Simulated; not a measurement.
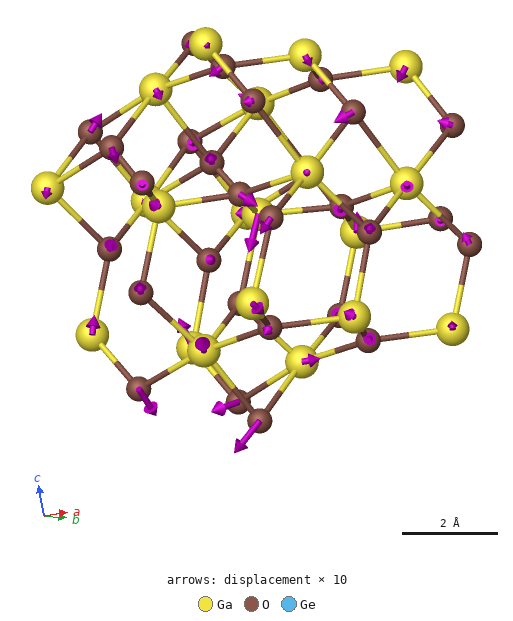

This is a relaxation of a defect cell of composition Ga₄₇O₇₂Ge. The starting structure is drawn; purple arrows show the displacements, magnified 10 times.

A ball-and-stick model of the atoms within 5.0 Å of the atom that moves most (axes of the cell of the calculation), seen from a free direction.

Method: DFT, PBEsol, PAW, plane waves. Settings: plane-wave cutoff 420 eV; k-point mesh 1 × 1 × 1; mesh shifted by (0.25, 0.25, 0.25); collinear spin; atoms relaxed in a fixed cell; force threshold 0.03 eV/Å; at most 80 steps.

Question: What happened in the run?

Answer: Over 5 geometry steps the energy falls by 1.467 eV per cell of the calculation. Largest force component: 1.8 eV/Å at the start, 0.0047 eV/Å at the end. The largest moves, 0.089 Å, are those of Ga and O atoms. Largest moves by element: Ga 0.089 Å, O 0.089 Å, Ge 0.039 Å. The cell stays as it was. Among the contacts that change: Ga–O 1.785 → 1.871 Å, Ga–O 1.826 → 1.904 Å, Ga–O 2.052 → 2.129 Å, Ga–O 1.925 → 1.849 Å. Bond angles that change, for instance: O–Ga–O 111.0° → 106.2°, O–Ga–O 102.9° → 106.6°, Ga–O–Ga 124.4° → 120.8°. The program noted that the starting moments weren't kept. Cost: 12 s on 1 × NVIDIA GB200 with 8 threads of Arm Neoverse-V2, peak memory 2.3 GiB.
